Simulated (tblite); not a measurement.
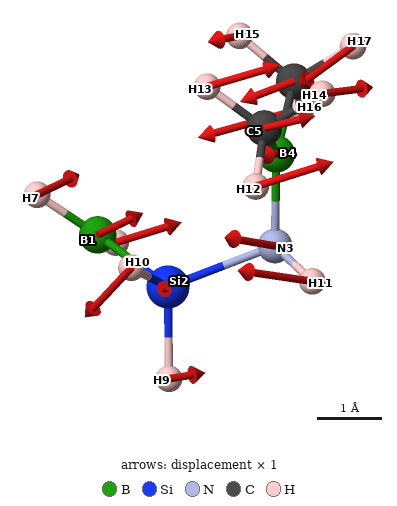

A relaxation of C$_{2}$H$_{11}$B$_{2}$NSi. The starting structure is drawn; red arrows show the displacements, at their true length. The two geometries are superimposed by the best rigid fit.

Style: ball-and-stick. Shown from a free direction.

The calculation used GFN2-xTB geometry optimisation, gas phase (tblite). 

**Describe the change and its energy.**

Over 154 geometry steps the energy falls by 28.9 kcal/mol. The largest move after the best rigid fit is that of an H atom, 1.76 Å. Largest moves by element: H 1.76 Å, N 1.26 Å, C 0.93 Å, B 0.91 Å, Si 0.34 Å. Near-neighbour distances that change, for instance: B–H 3.780 → 1.560 Å, B–N 1.510 → 1.388 Å, H–N 1.045 → 1.010 Å, N–Si 1.804 → 1.772 Å. Bond angles that change, for instance: Si–N–B 109.8° → 128.3°, B–Si–H 109.1° → 119.5°, B–Si–H 109.5° → 119.6°.

The GFN2-xTB geometry optimisation behind this (17 atoms in its input) needed 1.6 s of wall time on one thread of Arm Neoverse N1, with a peak memory of 0.18 GiB. The host was shared with other jobs, which can slow a run.
